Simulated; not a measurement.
**BH₄ (doublet): trial inputs and their diagnosis at distance B1–H4 along a hydrogen transfer = 1.481 Å**

1 input is run for BH₄ (doublet) as typed; the log has to tell whether the result can be used and what must change.

The runs use an electronic-structure code, Gaussian basis; the settings change from run to run.

## 1. The system

The geometry derives from fragments relaxed apart (PBE0/def2-TZVP) and kept rigid, so it is no stationary point. A hydrogen atom is moved between rigid fragments.

5 atoms, charge 0, spin multiplicity 2.

Atoms are counted from 1 here; the program's logs count them from 0.

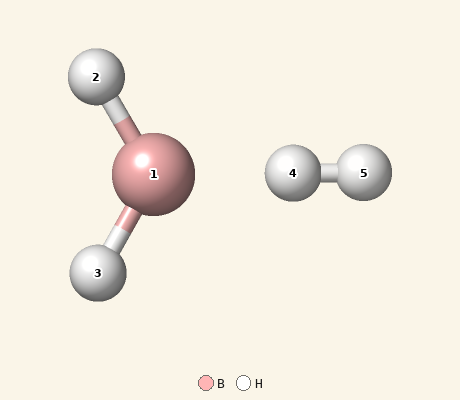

The geometry (boron pink, hydrogen white); atoms are numbered from 1 in the order of the file.

Geometry (Å):

```xyz
5

B    -0.17069    0.00000    0.00000
H    -0.76742    1.03357    0.00000
H    -0.76742   -1.03357    0.00000
H     1.31031    0.00000    0.00000
H     2.05531    0.00000    0.00000
```

## 2. Try 1

in.yaml

```yaml
crystal:
  periodic: [false, false, false]
  atoms:
    - {symbol: B, position_ang: [-0.170689, 0.000000, 0.000000]}
    - {symbol: H, position_ang: [-0.767422, 1.033571, 0.000000]}
    - {symbol: H, position_ang: [-0.767422, -1.033571, 0.000000]}
    - {symbol: H, position_ang: [1.310311, 0.000000, 0.000000]}
    - {symbol: H, position_ang: [2.055311, 0.000000, 0.000000]}
basis:
  gaussian: {orbitals: 6-31G, point_charges: [{charge: -0.50, position_ang: [5.475, 0.197, 0.729]}]}
correlation: {active_space: {window: {electrons: 3, orbitals: 3}}}
magnetization: {spin_polarized: true, initial_magnetization: 1}
```

Started as:

```
dft run in.yaml --threads 1 --pin off --events-out ev --progress --plain --max-ram 2393MiB
```

What it wrote:

```text
Error: invalid value for `correlation.active_space`: it starts from restricted Hartree–Fock orbitals; set hamiltonian.xc: hf without magnetization.spin_polarized
```

Run time: 0.03 s. Hardware: 1 thread of Intel Xeon Platinum 8259CL at 2.50GHz, shared host.

Diagnosis: The run was refused. An active space is asked on unrestricted orbitals. Fix: drop spin_polarized: true.

## 3. How the runs ended

```tsv
try	level	ended	cause	time
1	CASSCF(3,3)/6-31G	refused	an active space is asked on unrestricted orbitals	0.03 s
```

1 refused.
